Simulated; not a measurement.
# AlH$_{2}$OF$_{3}$: nudged elastic band

System: AlH$_{2}$OF$_{3}$.
Method: RHF/6-31G*.

It belongs to a series of runs on one base structure; here: band between the two ends. Figures and captions count atoms from 1; the log counts them from 0 in places.

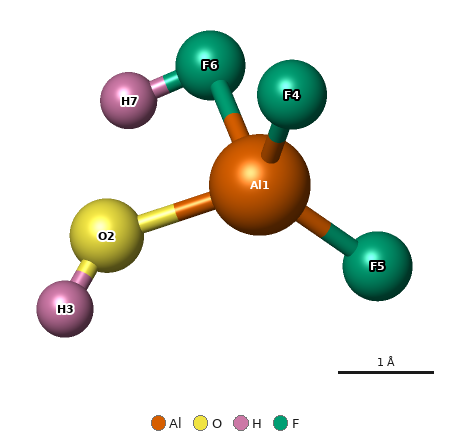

**Figure 1.** The structure as given in the input (ball-and-stick view, seen at a tilt; atoms are numbered from 1 in the order of the input). Sticks mark near contacts.

Input:
```yaml
crystal:
  periodic: [false, false, false]
  atoms:
    - { symbol: Al, position_ang: [-0.072287, 0.106939, 0.150392] }
    - { symbol: O, position_ang: [-0.252216, -0.045505, 1.850777] }
    - { symbol: H, position_ang: [-0.54091, -0.779341, 2.36699] }
    - { symbol: F, position_ang: [1.350419, -0.284703, -0.55112] }
    - { symbol: F, position_ang: [-1.401488, 0.070581, -0.800621] }
    - { symbol: F, position_ang: [0.141754, 1.982811, 0.654575] }
    - { symbol: H, position_ang: [0.013728, 1.807716, 1.569808] }
basis:
  gaussian: { orbitals: "6-31G*" }
hamiltonian:
  xc: hf
neb:
  order_check: false
  images: 7
  f_tol: 0.03
  max_iterations: 60
  final_atoms:
    - { symbol: Al, position_ang: [0.04829288, 0.48098261, -0.07970803] }
    - { symbol: O, position_ang: [-0.06546027, 0.15423368, 1.84909127] }
    - { symbol: H, position_ang: [-0.83488891, -0.34576991, 2.10821313] }
    - { symbol: F, position_ang: [1.4012005, -0.28919749, -0.58339793] }
    - { symbol: F, position_ang: [-1.39483798, -0.21202546, -0.45631298] }
    - { symbol: F, position_ang: [0.10921045, 2.12091508, 0.02915874] }
    - { symbol: H, position_ang: [-0.02451669, 0.94935948, 2.37375681] }
  initial_path:
    images:
      - { positions_ang: [[-0.072287, 0.106939, 0.150392], [-0.252216, -0.045505, 1.850777], [-0.54091, -0.779341, 2.36699], [1.350419, -0.284703, -0.55112], [-1.401488, 0.070581, -0.800621], [0.141754, 1.982811, 0.654575], [0.013728, 1.807716, 1.569808]] }
      - { positions_ang: [[-0.05289116, 0.08077721, 0.11267935], [-0.19064914, -0.03492973, 1.9204589], [-0.63475328, -0.65661988, 2.3905096], [1.38112151, -0.2112083, -0.62276634], [-1.41454457, 0.05285284, -0.81376142], [0.1275566, 1.95894553, 0.64901542], [0.02316005, 1.66868032, 1.60466549]] }
      - { positions_ang: [[-0.03349532, 0.05461542, 0.0749667], [-0.12908228, -0.02435445, 1.99014081], [-0.72859657, -0.53389876, 2.4140292], [1.41182401, -0.1377136, -0.69441269], [-1.42760114, 0.03512468, -0.82690183], [0.1133592, 1.93508007, 0.64345583], [0.0325921, 1.52964464, 1.63952298]] }
      - { positions_ang: [[-0.01409948, 0.02845363, 0.03725404], [-0.06751543, -0.01377918, 2.05982271], [-0.82243985, -0.41117765, 2.43754881], [1.44252652, -0.0642189, -0.76605903], [-1.44065772, 0.01739653, -0.84004225], [0.09916181, 1.9112146, 0.63789625], [0.04202415, 1.39060896, 1.67438047]] }
      - { positions_ang: [[0.00529635, 0.00229185, -0.00045861], [-0.00594857, -0.00320391, 2.12950462], [-0.91628313, -0.28845653, 2.46106841], [1.47322902, 0.0092758, -0.83770538], [-1.45371429, -0.00033163, -0.85318266], [0.08496441, 1.88734914, 0.63233667], [0.0514562, 1.25157328, 1.70923795]] }
      - { positions_ang: [[0.01604549, 0.12196454, -0.02027096], [-0.02082649, 0.03615549, 2.05940128], [-0.89593458, -0.30278487, 2.37285459], [1.45522189, -0.06534252, -0.77412852], [-1.43899521, -0.05325509, -0.75396524], [0.09102592, 1.94574062, 0.48154219], [0.03246298, 1.17601983, 1.87536767]] }
      - { positions_ang: [[0.02679462, 0.24163723, -0.04008332], [-0.03570442, 0.07551489, 1.98929794], [-0.87558602, -0.31711322, 2.28464077], [1.43721476, -0.13996084, -0.71055165], [-1.42427613, -0.10617854, -0.65474782], [0.09708743, 2.00413211, 0.3307477], [0.01346976, 1.10046638, 2.04149738]] }
      - { positions_ang: [[0.03754375, 0.36130992, -0.05989567], [-0.05058234, 0.11487428, 1.9191946], [-0.85523747, -0.33144156, 2.19642695], [1.41920763, -0.21457917, -0.64697479], [-1.40955706, -0.159102, -0.5555304], [0.10314894, 2.06252359, 0.17995322], [-0.00552346, 1.02491293, 2.2076271]] }
      - { positions_ang: [[0.04829288, 0.48098261, -0.07970803], [-0.06546027, 0.15423368, 1.84909127], [-0.83488891, -0.34576991, 2.10821313], [1.4012005, -0.28919749, -0.58339793], [-1.39483798, -0.21202546, -0.45631298], [0.10921045, 2.12091508, 0.02915874], [-0.02451669, 0.94935948, 2.37375681]] }
```

Run on 1 thread of Arm Neoverse V2, 24 GiB of memory available, shared host.

Launched with:
```bash
dft run input.yaml --threads 1 --pin off --max-ram 2048MiB --backend cpu --events-out ev --progress --plain --runs-dir out
```

What the program printed:
```
Engine: dft, aarch64-unknown-linux-gnu
Functional definition: HF
  exchange = exact_x
  correlation = 0
774 factors; integrals over basis functions are off by at most 3.2e-4 eV
mean field evaluation 1: about -16770.8708 eV, gradient 5.0e1 eV
mean field evaluation 2: about -16770.9134 eV, gradient 5.0e1 eV
mean field evaluation 4: about -16774.9766 eV, gradient 2.1e0 eV
mean field evaluation 8: about -16774.9947 eV, gradient 2.1e-1 eV
mean field -16774.99480828 eV, -616.4696887044 hartree, gradient 1.0e-5 eV, S^2 0.000000; 0 other end points of the search recorded, 0 dependent functions left out
the calculation of the forces begins
reference -16774.99480828 eV, -616.4696887044 hartree; 25, 25 occupied and 58, 58 virtual orbitals, 774 factors
774 factors; integrals over basis functions are off by at most 5.4e-4 eV
mean field evaluation 16: about -16776.2331 eV, gradient 2.1e0 eV
mean field -16776.24998592 eV, -616.5158156321 hartree, gradient 9.8e-6 eV, S^2 0.000000; 0 other end points of the search recorded, 0 dependent functions left out
[... from here on the field's lines of each further geometry are left out, up to the last ...]
NEB iter   1: max|band force component| = 4.368e0 eV/Å  barrier→ = 1.6472 eV  barrier← = 2.9024 eV  Δτ_max = 0.2000 Å  (286 SCF iters)
NEB iter   2: max|band force component| = 2.215e0 eV/Å  barrier→ = 0.3316 eV  barrier← = 1.5867 eV  Δτ_max = 0.1514 Å  (207 SCF iters)
NEB iter   3: max|band force component| = 2.045e0 eV/Å  barrier→ = 0.1322 eV  barrier← = 1.3874 eV  Δτ_max = 0.1127 Å  (210 SCF iters)
NEB iter   4: max|band force component| = 9.937e-1 eV/Å  barrier→ = 0.1060 eV  barrier← = 1.3612 eV  Δτ_max = 0.1184 Å  (208 SCF iters)
NEB iter   5: max|band force component| = 4.203e-1 eV/Å  barrier→ = 0.1043 eV  barrier← = 1.3595 eV  CI = image 3  Δτ_max = 0.0371 Å  (209 SCF iters)
NEB iter   6: max|band force component| = 2.087e-1 eV/Å  barrier→ = 0.1049 eV  barrier← = 1.3601 eV  CI = image 3  Δτ_max = 0.0274 Å  (201 SCF iters)
NEB iter   7: max|band force component| = 6.562e-2 eV/Å  barrier→ = 0.1046 eV  barrier← = 1.3598 eV  CI = image 3  Δτ_max = 0.0140 Å  (213 SCF iters)
NEB iter   8: max|band force component| = 7.101e-2 eV/Å  barrier→ = 0.1043 eV  barrier← = 1.3595 eV  CI = image 3  Δτ_max = 0.0062 Å  (182 SCF iters)
NEB iter   9: max|band force component| = 3.506e-2 eV/Å  barrier→ = 0.1042 eV  barrier← = 1.3594 eV  CI = image 3  Δτ_max = 0.0040 Å  (170 SCF iters)
the calculation of the forces begins
reference -16776.23251120 eV, -616.5151734476 hartree; 25, 25 occupied and 58, 58 virtual orbitals, 774 factors
774 factors; integrals over basis functions are off by at most 7.4e-4 eV
mean field evaluation 608: about -16771.2214 eV, gradient 4.8e1 eV
mean field -16774.89060803 eV, -616.4658594158 hartree, gradient 1.3e-5 eV, S^2 0.000000; 1 other end points of the search recorded, 0 dependent functions left out
the calculation of the forces begins
reference -16774.89060803 eV, -616.4658594158 hartree; 25, 25 occupied and 58, 58 virtual orbitals, 774 factors
NEB iter  10: max|band force component| = 2.106e-2 eV/Å  barrier→ = 0.1042 eV  barrier← = 1.3594 eV  CI = image 3  Δτ_max = 0.0000 Å  (389 SCF iters)
```

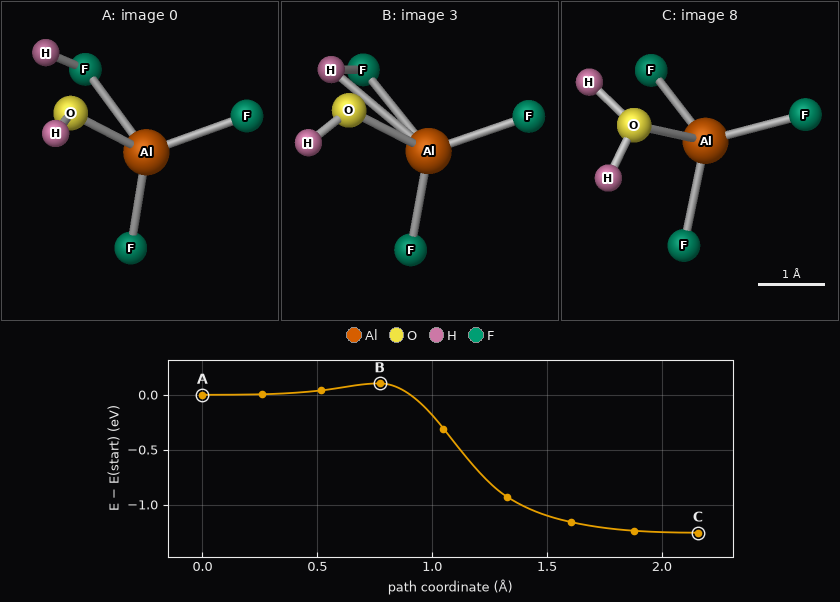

**Figure 2.** Images of the last band (counted from 0; ball-and-stick, seen at a tilt) above the energy along the path; the line is a cubic interpolation that uses the forces. The highest image is number 3, 0.104 eV above the start and 1.359 eV above the end (the climbing image); the end lies 1.255 eV below the start. The path is 2.16 Å long. The band converged in 10 iterations.

```
Total energy: -16774.89060803 eV, -616.4658594158 hartree
Atom 0 at    -0.001155     0.196801     0.068648 Å, force    -0.005316     0.002147     0.003629 eV/Å
Atom 1 at    -0.081070     0.017953     1.841357 Å, force    -0.013941    -0.003861     0.010002 eV/Å
Atom 2 at    -0.742479    -0.425590     2.352825 Å, force     0.015357     0.011654    -0.012316 eV/Å
Atom 3 at     1.399328    -0.191606    -0.664882 Å, force     0.000152     0.000719    -0.001183 eV/Å
Atom 4 at    -1.412186    -0.029388    -0.719177 Å, force     0.002654    -0.000885    -0.002357 eV/Å
Atom 5 at     0.099470     1.930749     0.740389 Å, force     0.000063    -0.004543    -0.001202 eV/Å
Atom 6 at    -0.022909     1.359579     1.621642 Å, force     0.001031    -0.005229     0.003427 eV/Å
Dipole moment:    -0.279557     0.033319     0.668020 e Å
this run last wrote the band of iteration 10 to [file]
```

The last band as extended XYZ (Å, eV, eV/Å):
```
7
Properties=species:S:1:pos:R:3:forces:R:3 image=0 energy=-16774.99481
Al   -0.0723    0.1069    0.1504    0.0016   0.0028  -0.0152
O    -0.2522   -0.0455    1.8508   -0.0068  -0.0062   0.0055
H    -0.5409   -0.7793    2.3670    0.0037   0.0043   0.0028
F     1.3504   -0.2847   -0.5511    0.0001  -0.0005   0.0031
F    -1.4015    0.0706   -0.8006    0.0014   0.0008   0.0039
F     0.1418    1.9828    0.6546   -0.0014   0.0025  -0.0031
H     0.0137    1.8077    1.5698    0.0015  -0.0037   0.0030
7
Properties=species:S:1:pos:R:3:forces:R:3 image=1 energy=-16774.98969
Al   -0.0414    0.1056    0.1413   -0.0016  -0.0070   0.0088
O    -0.1571   -0.0695    1.8516   -0.0165  -0.0077   0.0038
H    -0.6879   -0.6742    2.3436    0.0152  -0.0273  -0.0042
F     1.3705   -0.2188   -0.6106   -0.0041  -0.0055   0.0066
F    -1.4132    0.0090   -0.7422   -0.0005   0.0062  -0.0041
F     0.1401    1.9761    0.6757    0.0050   0.0054  -0.0139
H     0.0280    1.7303    1.5814    0.0025   0.0359   0.0031
7
Properties=species:S:1:pos:R:3:forces:R:3 image=2 energy=-16774.95533
Al   -0.0191    0.1286    0.1118   -0.0098  -0.0591   0.0498
O    -0.1018   -0.0513    1.8429   -0.0149  -0.0578  -0.0202
H    -0.7452   -0.5272    2.3425   -0.0088  -0.1062   0.0036
F     1.3865   -0.1914   -0.6492   -0.0095   0.0054   0.0121
F    -1.4142   -0.0170   -0.7244   -0.0041   0.0097  -0.0057
F     0.1188    1.9577    0.7209    0.0135   0.0190   0.0036
H     0.0140    1.5591    1.5962    0.0335   0.1890  -0.0432
7
Properties=species:S:1:pos:R:3:forces:R:3 image=3 energy=-16774.89061
Al   -0.0012    0.1968    0.0686   -0.0053   0.0021   0.0036
O    -0.0811    0.0180    1.8414   -0.0139  -0.0039   0.0100
H    -0.7425   -0.4256    2.3528    0.0154   0.0117  -0.0123
F     1.3993   -0.1916   -0.6649    0.0002   0.0007  -0.0012
F    -1.4122   -0.0294   -0.7192    0.0027  -0.0009  -0.0024
F     0.0995    1.9307    0.7404    0.0001  -0.0045  -0.0012
H    -0.0229    1.3596    1.6216    0.0010  -0.0052   0.0034
7
Properties=species:S:1:pos:R:3:forces:R:3 image=4 energy=-16775.30138
Al    0.0113    0.2901    0.0209    0.1186   0.9224  -0.4795
O    -0.0662    0.0836    1.8488    0.1010   0.7089   0.0961
H    -0.7286   -0.3844    2.3511    0.0615   0.5334  -0.0054
F     1.4046   -0.1914   -0.6685    0.0343  -0.1595   0.0100
F    -1.4110   -0.0462   -0.7086    0.0082  -0.1321   0.1021
F     0.0927    1.9363    0.6551    0.0383   0.0378  -0.9247
H    -0.0639    1.1706    1.7421   -0.3619  -1.9108   1.2014
7
Properties=species:S:1:pos:R:3:forces:R:3 image=5 energy=-16775.92310
Al    0.0247    0.3698   -0.0374    0.0659   0.4614  -0.3036
O    -0.0532    0.1010    1.8566    0.0505  -0.0009   0.0271
H    -0.7339   -0.3353    2.3586   -0.0314   0.1488  -0.0303
F     1.4076   -0.2302   -0.6578    0.0059  -0.1183   0.0095
F    -1.4060   -0.0919   -0.6828    0.0189  -0.1015   0.0939
F     0.0938    1.9695    0.4984    0.0318   0.1723  -0.6869
H    -0.0939    1.0755    1.9052   -0.1416  -0.5620   0.8903
7
Properties=species:S:1:pos:R:3:forces:R:3 image=6 energy=-16776.15248
Al    0.0314    0.4192   -0.0725    0.0114   0.1044  -0.0565
O    -0.0582    0.1205    1.8548   -0.0138   0.0058  -0.0088
H    -0.7447   -0.3513    2.3156   -0.0196  -0.0571  -0.0909
F     1.3983   -0.2714   -0.6402   -0.0133  -0.0404   0.0199
F    -1.4033   -0.1347   -0.6376    0.0079  -0.0423   0.0644
F     0.1064    2.0277    0.3310    0.0240   0.0964  -0.2575
H    -0.0909    1.0485    2.0897    0.0033  -0.0668   0.3293
7
Properties=species:S:1:pos:R:3:forces:R:3 image=7 energy=-16776.23251
Al    0.0383    0.4555   -0.0816    0.0034   0.0243  -0.0003
O    -0.0623    0.1492    1.8501   -0.0044   0.0088  -0.0012
H    -0.7623   -0.3806    2.2203   -0.0092  -0.0228  -0.0569
F     1.3892   -0.2977   -0.6119   -0.0055  -0.0066   0.0121
F    -1.4039   -0.1678   -0.5560    0.0014  -0.0115   0.0395
F     0.1213    2.0834    0.1704    0.0091   0.0299  -0.0832
H    -0.0812    1.0165    2.2494    0.0054  -0.0222   0.0900
7
Properties=species:S:1:pos:R:3:forces:R:3 image=8 energy=-16776.24999
Al    0.0483    0.4810   -0.0797    0.0163  -0.0087  -0.0138
O    -0.0655    0.1542    1.8491   -0.0092   0.0055  -0.0043
H    -0.8349   -0.3458    2.1082   -0.0171  -0.0248  -0.0061
F     1.4012   -0.2892   -0.5834   -0.0170   0.0143   0.0022
F    -1.3948   -0.2120   -0.4563    0.0125   0.0092   0.0108
F     0.1092    2.1209    0.0292   -0.0038  -0.0226   0.0061
H    -0.0245    0.9494    2.3738    0.0184   0.0271   0.0052
```

Summary:

```json
{"quantity": "outcome", "value": "converged"}
{"quantity": "highest image above the start", "value": "0.104 eV"}
{"quantity": "highest image above the end", "value": "1.359 eV"}
{"quantity": "wall time", "value": "78 s"}
{"quantity": "peak memory", "value": "0.14 GiB"}
```

Remarks:

Whether the highest image is a saddle point, and of what order, was not checked.
